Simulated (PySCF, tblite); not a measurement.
# C5H10: protonation, NMR shifts, electronic excitations

Wanted: protonation, NMR shifts, electronic excitations for C5H10 (`CC=C(C)C`).

Programs: tblite 0.8.0 and PySCF 2.14.0, with routines of our own; each step states its level. All values are computed. Atoms count from 0.

## 1. The starting structure

15 atoms, charge 0, multiplicity 1; geometry from: start built from the parent or by distance geometry.

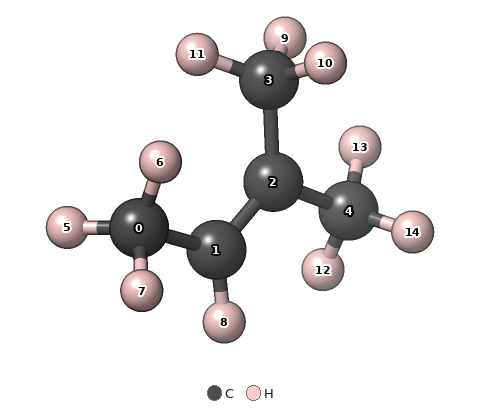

The starting geometry (carbon dark grey, hydrogen pink).

## 2. Relaxing the molecule with GFN2-xTB

The job: settings as JSON, then the geometry in Å.

```
{"job": {"kind": "relax", "xc": "GFN2-xTB", "basis": "xTB"}, "charge": 0, "multiplicity": 1}
C      2.031200    -0.295300    -0.138200
C      0.789000     0.545600    -0.415200
C     -0.406800     0.156600    -0.022900
C     -0.719700    -1.097000     0.658500
C     -1.572000     1.064800    -0.324700
H      2.365500    -0.805200    -1.057100
H      1.790700    -0.942100     0.700100
H      2.822200     0.449600     0.146000
H      0.934600     1.468300    -0.899400
H     -1.698900    -1.457900     0.267200
H     -0.825200    -0.913800     1.756700
H      0.004100    -1.926200     0.471300
H     -1.429300     1.600100    -1.277500
H     -2.448200     0.405200    -0.438000
H     -1.646000     1.763400     0.529400
```

Started as:

```sh
OMP_NUM_THREADS=1 python redox_run.py task.json out
```

The driver reads the jobs from task.json and runs them one after another.

The log of the run:

```text
step      E/eV     max force
  0    -429.06678    1.993
  1    -429.22053    0.772
  2    -429.26260    0.567
  3    -429.30279    0.560
  4    -429.32190    0.363
  5    -429.33533    0.314
  6    -429.34485    0.323
  7    -429.35114    0.168
  8    -429.35453    0.153
  9    -429.35733    0.156
 10    -429.35999    0.154
 11    -429.36188    0.108
 12    -429.36282    0.082
 13    -429.36338    0.072
 14    -429.36398    0.072
 15    -429.36459    0.070
 16    -429.36512    0.065
 17    -429.36552    0.049
 18    -429.36587    0.046
 19    -429.36622    0.047
 20    -429.36661    0.058
 21    -429.36705    0.058
 22    -429.36769    0.091
 23    -429.36871    0.113
 24    -429.37018    0.117
 25    -429.37160    0.091
 26    -429.37243    0.076
 27    -429.37299    0.070
 28    -429.37362    0.071
 29    -429.37433    0.081
 30    -429.37509    0.072
 31    -429.37595    0.080
 32    -429.37708    0.107
 33    -429.37881    0.143
 34    -429.38131    0.184
 35    -429.38410    0.180
 36    -429.37456    0.504
 37    -429.38732    0.109
 38    -429.38881    0.098
 39    -429.39228    0.288
 40    -429.39479    0.097
 41    -429.39576    0.087
 42    -429.39779    0.087
 43    -429.39846    0.062
 44    -429.39938    0.055
 45    -429.39973    0.055
 46    -429.40027    0.054
 47    -429.40080    0.063
 48    -429.40134    0.057
 49    -429.40172    0.043
 50    -429.40197    0.049
 51    -429.40220    0.043
 52    -429.40243    0.039
 53    -429.40271    0.029
 54    -429.40279    0.027
 55    -429.40297    0.024
 56    -429.40306    0.018
 57    -429.40312    0.015
 58    -429.40314    0.012
 59    -429.40316    0.012
 60    -429.40318    0.011
 61    -429.40321    0.013
 62    -429.40323    0.015
 63    -429.40326    0.014
 64    -429.40328    0.013
 65    -429.40331    0.011
 66    -429.40333    0.009
```

Along the way: (not every step is listed)

```
step  energy from step 0 (eV)  largest force (eV/Å)
   0                   0.0000                1.9933
   1                  -0.1538                0.7718
   2                  -0.1958                0.5668
   3                  -0.2360                0.5597
   4                  -0.2551                0.3629
   5                  -0.2686                0.3145
   6                  -0.2781                0.3233
   7                  -0.2844                0.1685
   8                  -0.2878                0.1534
  13                  -0.2966                0.0717
  18                  -0.2991                0.0461
  23                  -0.3019                0.1134
  28                  -0.3068                0.0711
  33                  -0.3120                0.1429
  38                  -0.3220                0.0982
  43                  -0.3317                0.0624
  48                  -0.3346                0.0570
  53                  -0.3359                0.0288
  58                  -0.3364                0.0118
  61                  -0.3364                0.0130
  62                  -0.3365                0.0149
  63                  -0.3365                0.0143
  64                  -0.3365                0.0128
  65                  -0.3365                0.0107
  66                  -0.3365                0.0094
```

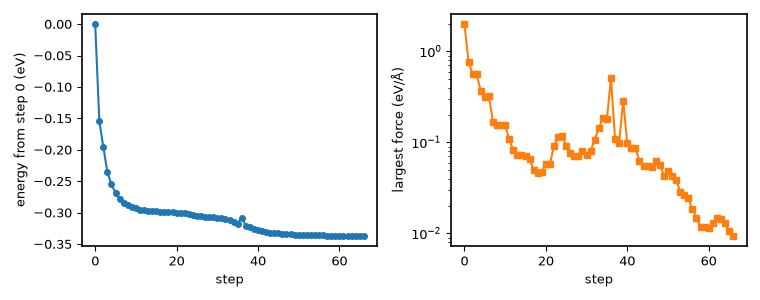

Energy and largest force along the relaxation.

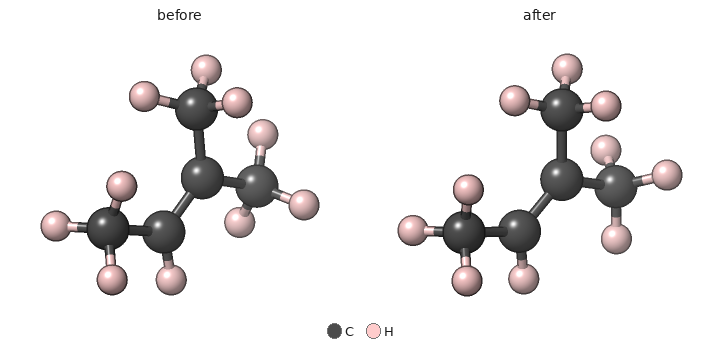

The geometry before (left) and after (right).

Distances of close pairs at the start and the end, largest changes first:

```
  bond  before (Å)  after (Å)  change (Å)
 C2–C3       1.461      1.501      +0.040
 C0–H7       1.123      1.089      -0.034
 C1–H8       1.052      1.083      +0.031
C3–H11       1.116      1.085      -0.031
 C0–C1       1.525      1.495      -0.030
C3–H10       1.118      1.091      -0.028
 C3–H9       1.115      1.089      -0.026
C4–H14       1.106      1.090      -0.016
```

The end geometry stands in the next job.

## 3. Vibrational analysis with GFN2-xTB

The job: settings as JSON, then the geometry in Å.

```
{"job": {"kind": "ir", "xc": "GFN2-xTB", "basis": "xTB"}, "charge": 0, "multiplicity": 1}
C      2.073874    -0.288463    -0.212139
C      0.807555     0.471606    -0.446208
C     -0.413916     0.162304    -0.030860
C     -0.765347    -1.054391     0.774879
C     -1.587073     1.049030    -0.335649
H      2.394420    -0.775030    -1.134565
H      1.965813    -1.045520     0.558352
H      2.863964     0.397740     0.090230
H      0.938054     1.372240    -1.033983
H     -1.679429    -1.501667     0.387161
H     -0.947215    -0.775484     1.813559
H      0.019449    -1.803825     0.751822
H     -1.276261     1.951644    -0.855474
H     -2.310670     0.522166    -0.958305
H     -2.092045     1.333630     0.587358
```

The log of the run:

```text
mode    cm-1     km/mol
  1      15.7      0.19
  2      40.6      0.46
  3     143.8      0.74
  4     244.7      1.43
  5     295.1      0.20
  6     383.2      0.75
  7     432.6      1.28
  8     517.4      1.59
  9     813.4      9.03
 10     820.2      0.67
 11     975.6      0.59
 12     997.5      6.75
 13     998.0      1.42
 14    1031.7      0.59
 15    1063.1     13.60
 16    1083.8     10.21
 17    1145.1     27.40
 18    1223.9     18.00
 19    1340.3     13.16
 20    1400.3      5.72
 21    1406.7      3.17
 22    1410.9      2.79
 23    1476.6      0.53
 24    1482.0      2.84
 25    1484.5      0.85
 26    1490.5      7.03
 27    1494.0      5.50
 28    1504.3      0.19
 29    1757.1      4.68
 30    2985.0     29.18
 31    2990.0      5.48
 32    2992.5     71.51
 33    3007.7     27.07
 34    3013.6     29.58
 35    3019.6     57.97
 36    3039.2      1.56
 37    3044.9     59.83
 38    3055.8     24.18
 39    3064.4     74.34
ZPE 351.017  H(298)-E 373.022  G(298)-E 269.995 kJ/mol  S 345.55 J/(mol K)
```

The strongest bands and the atoms that carry them (share of the mass-weighted mode):

```
cm⁻¹  km/mol                         atoms
1145    27.4              C1 31 %, C0 20 %
2985    29.2                       H5 85 %
2992    71.5  H13 46 %, H10 30 %, H14 14 %
3008    27.1            H14 63 %, H13 24 %
3014    29.6                       H7 85 %
3020    58.0                       H9 80 %
3045    59.8             H12 59 %, H8 24 %
3064    74.3             H11 54 %, H6 35 %
```

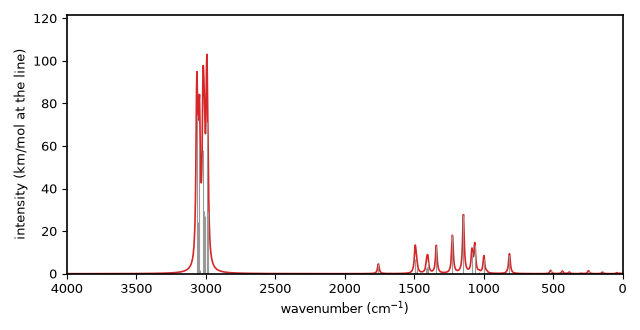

The infrared spectrum from these modes, unscaled. Lines are broadened to a width of 14 cm⁻¹ (Lorentzian).

## 4. Geometry optimisation at PBE0-D3(BJ)/def2-SVP

The job, as its differences from that of step 3:

```diff
@@ -1,2 +1,2 @@
-{"job": {"kind": "ir", "xc": "GFN2-xTB", "basis": "xTB"}, "charge": 0, "multiplicity": 1}
+{"job": {"xc": "PBE0", "basis": "def2-SVP", "d3": "d3bj", "grid": 1, "kind": "geom"}, "charge": 0, "multiplicity": 1}
 C      2.073874    -0.288463    -0.212139
```

The log of the run:

```text
step   0  E = -196.15953150  max force = 0.017909
step   1  E = -196.16147032  max force = 0.001950
step   2  E = -196.16163531  max force = 0.000689
step   3  E = -196.16181736  max force = 0.000782
step   4  E = -196.16183545  max force = 0.000455
step   5  E = -196.16184066  max force = 0.000073
optimisation converged
```

Run time: 44 s. Hardware: 1 thread of Arm Neoverse N1, shared host; peak memory 0.51 GiB.

Relaxation path:

```
step  energy from step 0 (eV)  largest force component (eV/Å)
   0                   0.0000                          0.9209
   1                  -0.0528                          0.1003
   2                  -0.0572                          0.0354
   3                  -0.0622                          0.0402
   4                  -0.0627                          0.0234
   5                  -0.0628                          0.0038
```

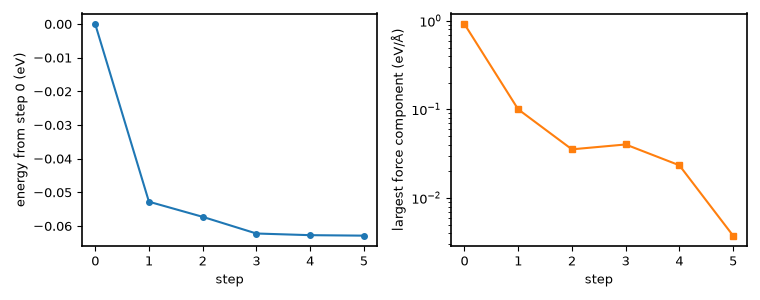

Energy and force, step by step.

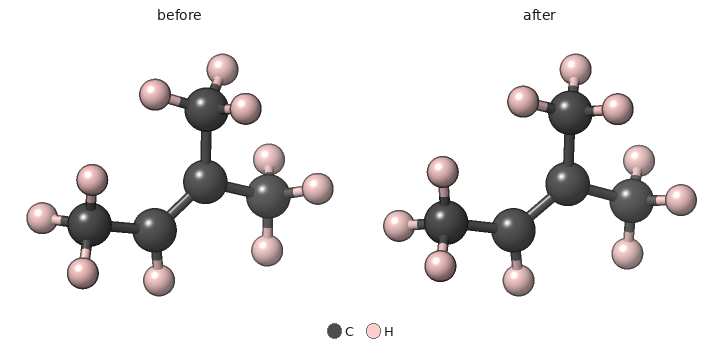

Before and after, at one scale.

Distances of close pairs at the start and the end, largest changes first:

```
  bond  before (Å)  after (Å)  change (Å)
 C1–C2       1.327      1.343      +0.016
 C3–H9       1.089      1.104      +0.015
 C1–H8       1.083      1.098      +0.014
 C0–H7       1.089      1.103      +0.014
C4–H14       1.090      1.104      +0.014
C4–H13       1.090      1.104      +0.014
 C0–H6       1.086      1.099      +0.013
C3–H10       1.091      1.104      +0.013
```

The next job starts from the end point, and lists it.

```
                         at the end point                value
  point group (found at 0.08 Å tolerance)                   Cs
rotational constants (GHz, main isotopes)  8.071, 3.526, 2.572
                        dipole moment (D)                 0.22
```

## 5. Harmonic vibrations (C₅H₁₀): PBE0-D3(BJ)/def2-SVP

The job: settings as JSON, then the geometry in Å.

```
{"job": {"xc": "PBE0", "basis": "def2-SVP", "d3": "d3bj", "grid": 2, "kind": "hessian"}, "charge": 0, "multiplicity": 1}
C      2.052041    -0.377386    -0.343936
C      0.805926     0.429742    -0.499893
C     -0.414841     0.180460     0.001769
C     -0.759455    -1.008759     0.848327
C     -1.560854     1.112697    -0.263885
H      2.437767    -0.700985    -1.325723
H      1.909642    -1.277290     0.269752
H      2.854129     0.220571     0.121188
H      0.913946     1.339548    -1.104392
H     -1.556952    -1.605448     0.373176
H     -1.155122    -0.686728     1.826826
H      0.094041    -1.673553     1.032504
H     -1.258690     1.969435    -0.882783
H     -2.385325     0.590352    -0.779762
H     -1.982199     1.501788     0.679298
```

The log of the run:

```text
coarse grid: 11632 points
cycle   1  E = -196.0927773898  dE =  2.416e-01  |g| = 3.618e-01  |ddm| = 3.705e+00
cycle   2  E = -196.0915288453  dE =  1.249e-03  |g| = 3.787e-01  |ddm| = 9.085e-01
cycle   3  E = -196.1317368696  dE = -4.021e-02  |g| = 1.841e-02  |ddm| = 4.940e-01
cycle   4  E = -196.1317844645  dE = -4.759e-05  |g| = 1.270e-02  |ddm| = 3.400e-02
cycle   5  E = -196.1318196907  dE = -3.523e-05  |g| = 5.285e-03  |ddm| = 1.716e-02
cycle   6  E = -196.1318265602  dE = -6.870e-06  |g| = 1.346e-03  |ddm| = 6.202e-03
final grid: 109760 points
cycle   7  E = -196.1618630024  dE = -2.609e-05  |g| = 7.671e-03  |ddm| = 3.488e-02
cycle   8  E = -196.1618569447  dE =  6.058e-06  |g| = 9.058e-03  |ddm| = 1.921e-02
cycle   9  E = -196.1618791056  dE = -2.216e-05  |g| = 1.406e-03  |ddm| = 1.093e-02
cycle  10  E = -196.1618796168  dE = -5.111e-07  |g| = 1.318e-04  |ddm| = 1.435e-03
cycle  11  E = -196.1618796211  dE = -4.312e-09  |g| = 3.859e-05  |ddm| = 2.082e-04
cycle  12  E = -196.1618796214  dE = -3.495e-10  |g| = 1.305e-05  |ddm| = 6.023e-05
cycle  13  E = -196.1618796215  dE = -4.206e-11  |g| = 9.079e-07  |ddm| = 1.238e-05
converged SCF energy = -196.1618796215

mode    cm-1
  1     123.5
  2     151.4
  3     183.7
  4     267.0
  5     296.5
  6     384.7
  7     458.6
  8     529.4
  9     792.8
 10     825.3
 11     954.0
 12     969.1
 13    1000.6
 14    1047.9
 15    1065.4
 16    1088.7
 17    1141.4
 18    1246.9
 19    1343.0
 20    1392.1
 21    1397.1
 22    1413.3
 23    1439.7
 24    1447.1
 25    1451.6
 26    1459.7
 27    1463.7
 28    1466.7
 29    1782.2
 30    3034.2
 31    3041.8
 32    3044.3
 33    3106.9
 34    3111.5
 35    3112.3
 36    3149.9
 37    3158.4
 38    3167.5
 39    3176.3
ZPE 357.002  H(298)-E 377.560  G(298)-E 278.973 kJ/mol  S 330.66 J/(mol K)
```

Wall time 7.3 min (1 thread of Arm Neoverse N1, shared host); peak memory 1.7 GiB.

Zero-point energy 357.00 kJ/mol (xTB gave 351.02).

## 6. Single point (C5H10): wB97X-D3(BJ)/def2-TZVP

Geometry: PBE0-D3(BJ)/def2-SVP.

The job, as its differences from that of step 5:

```diff
@@ -1,2 +1,2 @@
-{"job": {"xc": "PBE0", "basis": "def2-SVP", "d3": "d3bj", "grid": 2, "kind": "hessian"}, "charge": 0, "multiplicity": 1}
+{"job": {"kind": "sp", "xc": "wB97X", "basis": "def2-TZVP", "d3": "d3bj", "grid": 2}, "charge": 0, "multiplicity": 1}
 C      2.052041    -0.377386    -0.343936
```

The log of the run:

```text
coarse grid: 11632 points
cycle   1  E = -196.7234192064  dE =  5.148e-01  |g| = 2.322e-01  |ddm| = 2.609e+00
cycle   2  E = -196.7376423470  dE = -1.422e-02  |g| = 1.093e-01  |ddm| = 3.288e-01
cycle   3  E = -196.7405030354  dE = -2.861e-03  |g| = 3.466e-02  |ddm| = 1.238e-01
cycle   4  E = -196.7408397107  dE = -3.367e-04  |g| = 9.155e-03  |ddm| = 4.703e-02
cycle   5  E = -196.7408590799  dE = -1.937e-05  |g| = 3.032e-03  |ddm| = 1.031e-02
cycle   6  E = -196.7408618001  dE = -2.720e-06  |g| = 5.974e-04  |ddm| = 4.934e-03
final grid: 109760 points
cycle   7  E = -196.7242389132  dE = -4.661e-05  |g| = 2.747e-03  |ddm| = 5.579e-02
cycle   8  E = -196.7242401740  dE = -1.261e-06  |g| = 1.691e-03  |ddm| = 6.050e-03
cycle   9  E = -196.7242408355  dE = -6.615e-07  |g| = 2.851e-04  |ddm| = 1.327e-03
cycle  10  E = -196.7242408533  dE = -1.776e-08  |g| = 1.736e-04  |ddm| = 5.889e-04
cycle  11  E = -196.7242408604  dE = -7.077e-09  |g| = 1.653e-05  |ddm| = 1.368e-04
converged SCF energy = -196.7242408604
```

Wall time 20 s (1 thread of Arm Neoverse N1, shared host); peak memory 0.77 GiB.

## 7. Relaxing the molecule with GFN2-xTB

This step treats C5H11+, `CC[C+](C)C`.

The job: settings as JSON, then the geometry in Å.

```
{"job": {"kind": "relax", "xc": "GFN2-xTB", "basis": "xTB"}, "charge": 1, "multiplicity": 1}
C      2.068300    -0.383500    -0.349200
C      0.795200     0.438400    -0.522900
C     -0.397400     0.172800     0.005000
C     -0.761900    -0.994100     0.827700
C     -1.564100     1.108900    -0.252500
H      2.426800    -0.702700    -1.334500
H      1.910100    -1.271500     0.258700
H      2.865600     0.229600     0.126200
H      0.923000     1.332700    -1.105600
H     -1.566300    -1.608100     0.378500
H     -1.162000    -0.690700     1.820000
H      0.085600    -1.680300     1.032400
H     -1.269900     1.971800    -0.866200
H     -2.377900     0.588400    -0.788600
H     -1.989700     1.518700     0.679800
H      0.494700    -0.048700    -1.373300
```

The log of the run:

```text
step      E/eV     max force
  0    -430.10086    5.845
  1    -430.53605    2.744
  2    -430.68669    1.683
  3    -430.84628    1.061
  4    -430.91179    0.864
  5    -430.95838    0.566
  6    -430.98252    0.470
  7    -431.00301    0.494
  8    -431.02282    0.465
  9    -431.04024    0.354
 10    -431.05539    0.332
 11    -431.06718    0.290
 12    -431.07530    0.263
 13    -431.08143    0.257
 14    -431.08648    0.303
 15    -431.09087    0.236
 16    -431.09441    0.146
 17    -431.09700    0.148
 18    -431.09919    0.127
 19    -431.10155    0.138
 20    -431.10401    0.156
 21    -431.10599    0.118
 22    -431.10733    0.102
 23    -431.10838    0.099
 24    -431.10954    0.101
 25    -431.11091    0.111
 26    -431.11228    0.100
 27    -431.11357    0.104
 28    -431.11504    0.106
 29    -431.11711    0.132
 30    -431.11999    0.167
 31    -431.12387    0.206
 32    -431.12927    0.221
 33    -431.13709    0.244
 34    -431.14816    0.335
 35    -431.16028    0.342
 36    -431.16619    0.434
 37    -431.14633    0.639
 38    -431.17681    0.205
 39    -431.18040    0.165
 40    -431.19131    0.220
 41    -431.19598    0.171
 42    -431.20068    0.225
 43    -431.20411    0.190
 44    -431.20606    0.124
 45    -431.20782    0.121
 46    -431.21129    0.159
 47    -431.21231    0.087
 48    -431.21357    0.072
 49    -431.21472    0.094
 50    -431.21585    0.103
 51    -431.21727    0.094
 52    -431.21847    0.095
 53    -431.21931    0.089
 54    -431.22005    0.079
 55    -431.22075    0.064
 56    -431.22152    0.057
 57    -431.22213    0.051
 58    -431.22272    0.058
 59    -431.22322    0.057
 60    -431.22370    0.058
 61    -431.22424    0.063
 62    -431.22502    0.067
 63    -431.22624    0.077
 64    -431.22772    0.089
 65    -431.22895    0.079
 66    -431.23006    0.094
 67    -431.23115    0.086
 68    -431.23233    0.084
 69    -431.23351    0.076
 70    -431.23411    0.059
 71    -431.23441    0.056
 72    -431.23479    0.051
 73    -431.23565    0.054
 74    -431.23641    0.067
 75    -431.23699    0.066
 76    -431.23739    0.049
 77    -431.23774    0.037
 78    -431.23812    0.044
 79    -431.23845    0.040
 80    -431.23865    0.031
 81    -431.23881    0.030
 82    -431.23902    0.036
 83    -431.23929    0.058
 84    -431.23961    0.060
 85    -431.23988    0.036
 86    -431.24007    0.038
 87    -431.24018    0.032
 88    -431.24032    0.029
 89    -431.24052    0.036
 90    -431.24078    0.044
 91    -431.24109    0.052
 92    -431.24149    0.062
 93    -431.24199    0.071
 94    -431.24274    0.084
 95    -431.24387    0.127
 96    -431.24493    0.214
 97    -431.24756    0.196
 98    -431.25113    0.223
 99    -431.25702    0.230
100    -431.26133    0.352
101    -431.26518    0.257
102    -431.27121    0.213
103    -431.27529    0.249
104    -431.27572    0.330
105    -431.27960    0.257
106    -431.28229    0.154
107    -431.28380    0.103
108    -431.28713    0.146
109    -431.28949    0.093
110    -431.29250    0.115
111    -431.29464    0.083
112    -431.29584    0.096
113    -431.29660    0.082
114    -431.29746    0.107
115    -431.29887    0.093
116    -431.29997    0.092
117    -431.30110    0.068
118    -431.30154    0.107
119    -431.30216    0.061
120    -431.30271    0.060
121    -431.30342    0.041
122    -431.30368    0.039
123    -431.30387    0.025
124    -431.30403    0.029
125    -431.30421    0.040
126    -431.30443    0.037
127    -431.30472    0.051
128    -431.30506    0.065
129    -431.30546    0.068
130    -431.30591    0.069
131    -431.30629    0.057
132    -431.30661    0.084
133    -431.30686    0.052
134    -431.30719    0.044
135    -431.30747    0.048
136    -431.30799    0.059
137    -431.30854    0.057
138    -431.30928    0.059
139    -431.31018    0.066
140    -431.31116    0.080
141    -431.31196    0.087
142    -431.31251    0.079
143    -431.31304    0.079
144    -431.31365    0.070
145    -431.31473    0.084
146    -431.31616    0.082
147    -431.31754    0.077
148    -431.31730    0.222
149    -431.31913    0.049
150    -431.31955    0.050
151    -431.31998    0.042
152    -431.32021    0.037
153    -431.32036    0.027
154    -431.32047    0.019
155    -431.32054    0.014
156    -431.32058    0.015
157    -431.32061    0.014
158    -431.32063    0.013
159    -431.32065    0.008
```

The steps of the relaxation: (not every step is listed)

```
step  energy from step 0 (eV)  largest force (eV/Å)
   0                   0.0000                5.8451
   1                  -0.4352                2.7443
   2                  -0.5858                1.6829
   3                  -0.7454                1.0610
   4                  -0.8109                0.8643
   5                  -0.8575                0.5664
   6                  -0.8817                0.4697
   7                  -0.9022                0.4939
   8                  -0.9220                0.4647
  22                  -1.0065                0.1017
  36                  -1.0653                0.4342
  50                  -1.1150                0.1035
  64                  -1.1269                0.0894
  78                  -1.1373                0.0441
  92                  -1.1406                0.0625
 106                  -1.1814                0.1539
 120                  -1.2018                0.0603
 134                  -1.2063                0.0445
 148                  -1.2164                0.2217
 154                  -1.2196                0.0191
 155                  -1.2197                0.0145
 156                  -1.2197                0.0148
 157                  -1.2197                0.0140
 158                  -1.2198                0.0132
 159                  -1.2198                0.0082
```

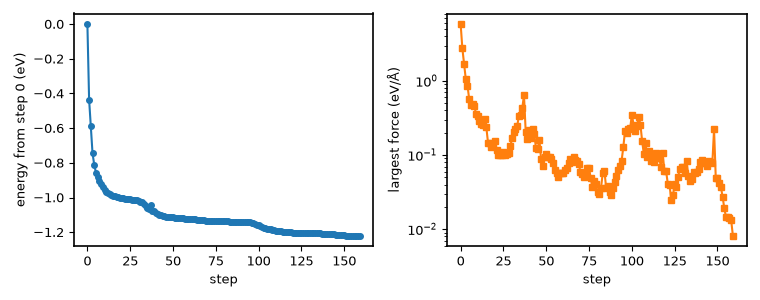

Energy and force, step by step.

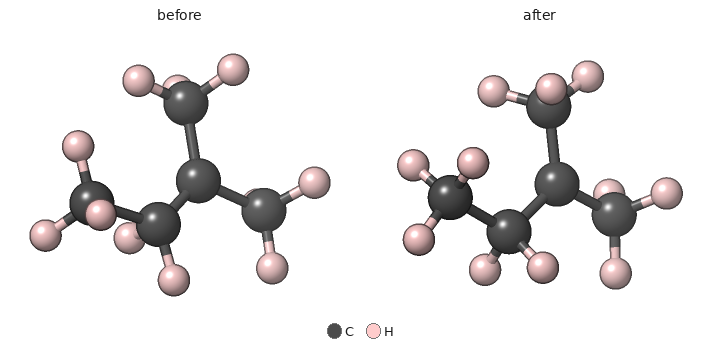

Before and after, at one scale.

Close pairs (by a distance rule), those that changed most:

```
  bond  before (Å)  after (Å)  change (Å)
 C1–C2       1.331      1.452      +0.121
C1–H15       1.025      1.101      +0.076
 C2–C4       1.518      1.453      -0.065
 C2–C3       1.474      1.447      -0.026
 C1–H8       1.075      1.101      +0.026
 C0–H7       1.112      1.088      -0.025
 C3–H9       1.107      1.086      -0.021
C3–H10       1.112      1.096      -0.016
```

The next job starts from the end point, and lists it.

(Continued in part 2 of 3.)
